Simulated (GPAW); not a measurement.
# CH₄AlCl: property calculation

System: CH₄AlCl.
Method: vdW-DF-cx/real-space grid, RKS, scalar-relativistic datasets (GPAW 26.7.0).

The atoms were displaced at random from an optimised geometry.

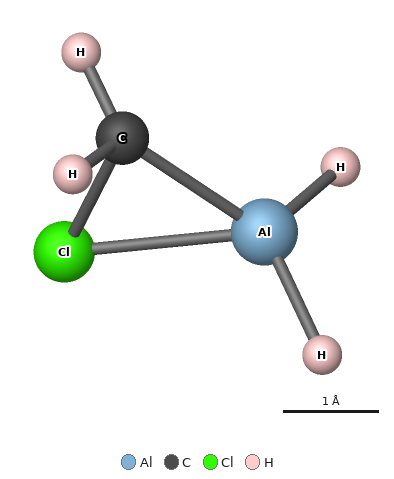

*The structure as given in the input (ball-and-stick view, seen at a tilt). Sticks mark near contacts.*

## The input (calc.py)
```python
from ase.io import read
from gpaw import GPAW

# Structure
atoms = read("run.sdf")
atoms.center(vacuum=5.0)

# DFT calculator
gpaw_calc = GPAW(mode="fd",
                 h=0.2,
                 xc={"name": "vdW-DF-cx", "backend": "libvdwxc"},
                 maxiter=100,
                 txt="run.txt")
atoms.calc = gpaw_calc

energy = atoms.get_potential_energy()
print(f"Energy                  {energy:.5f} eV")
forces = atoms.get_forces()
print("Forces (eV/Ang)")
for symbol, f in zip(atoms.symbols, forces):
    print(f'{symbol:2} {f[0]:9.4f} {f[1]:9.4f} {f[2]:9.4f}')
homo, lumo = gpaw_calc.get_homo_lumo()
print(f"HOMO: {homo:.3f} eV")
print(f"LUMO = {lumo:.3f} eV")
print(f"Gap = {lumo - homo:.3f} eV")
```

## File run.sdf
```

     RDKit          3D

  7  7  0  0  0  0  0  0  0  0999 V2000
   -0.6459    0.1368   -0.7426 Al  0  0  0  0  0  4  0  0  0  0  0  0
    0.8953    0.0628    0.4997 C   0  0  0  0  0  0  0  0  0  0  0  0
   -0.6700   -0.6120    1.2916 Cl  0  0  0  0  0  0  0  0  0  0  0  0
   -0.9317   -0.9765   -1.7960 H   0  0  0  0  0  0  0  0  0  0  0  0
   -1.4736    1.4992   -0.8744 H   0  0  0  0  0  0  0  0  0  0  0  0
    1.2327    0.7658    1.1797 H   0  0  0  0  0  0  0  0  0  0  0  0
    1.6123   -0.8446    0.5340 H   0  0  0  0  0  0  0  0  0  0  0  0
  2  1  1  0
  3  2  1  0
  3  1  1  0
  4  1  1  0
  5  1  1  0
  6  2  1  0
  7  2  1  0
M  CHG  2   1  -1   3   1
M  END
$$$$
```

Hardware: 1 thread of Arm Neoverse V1, 24 GiB of memory available, shared host.

Command:
```bash
python3 calc.py
```

## The program's output
```
Energy                  -9.73159 eV
Forces (eV/Ang)
Al   -0.0748    1.1715   -1.4296
C     0.4763   -3.0565   -1.3683
Cl   -0.3195   -0.7512    1.8385
H     0.1363   -0.4832   -0.2654
H     0.0972    0.0641    0.1080
H     0.6773    1.8691    1.3730
H    -0.9375    1.1917   -0.2506
HOMO: -6.673 eV
LUMO = -1.995 eV
Gap = 4.679 eV
```

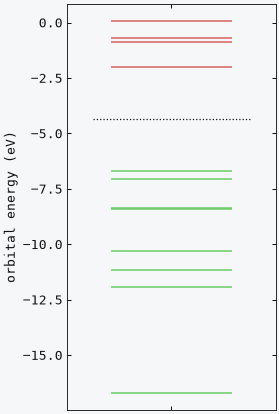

*Orbital energies near the frontier; the dotted line parts filled from empty levels, and levels within 0.02 eV of each other stand side by side.*

Highest filled −6.67 eV, lowest empty −1.99 eV, 4.68 eV apart.

## Results in brief

| quantity | value |
| --- | --- |
| outcome | converged |
| energy relative to the program's reference atoms | −9.7316 eV |
| largest force | 3.383 eV/Å |
| HOMO | −6.67 eV |
| LUMO | −1.99 eV |
| dipole moment | 2.22 D |
| wall time | 56 s |
| peak memory | 1 GiB |
